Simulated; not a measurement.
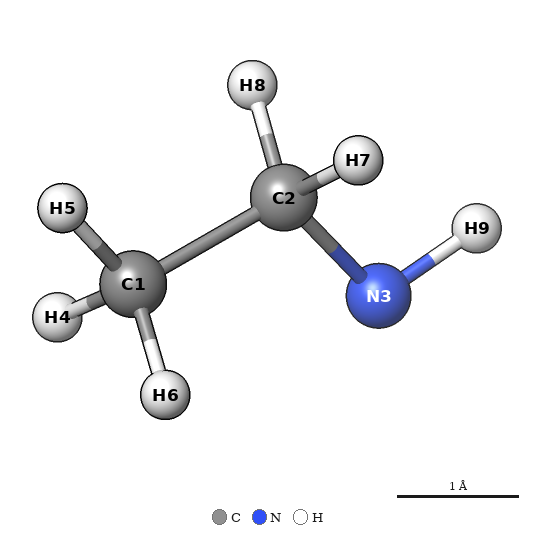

Source: calculation with the program.

Atoms carry their numbers in the input. State: neutral, doublet. Geometry: relaxed with PBE0-D4/def2-TZVP with one coordinate held away from its value at the minimum.

What are the angles C2–C1–H5, C2–C1–H4, C1–C2–N3, C1–C2–H7, N3–C2–H7, C2–N3–H9?

| angle | degrees |
| --- | --- |
| C2–C1–H5 | 111.2 |
| C2–C1–H4 | 110.4 |
| C1–C2–N3 | 112.0 |
| C1–C2–H7 | 110.3 |
| N3–C2–H7 | 109.3 |
| C2–N3–H9 | 107.1 |

Run time: the run behind this (9 atoms in its input) took 6 s (wall time) on 4 threads (processor not recorded). The program was a development build.
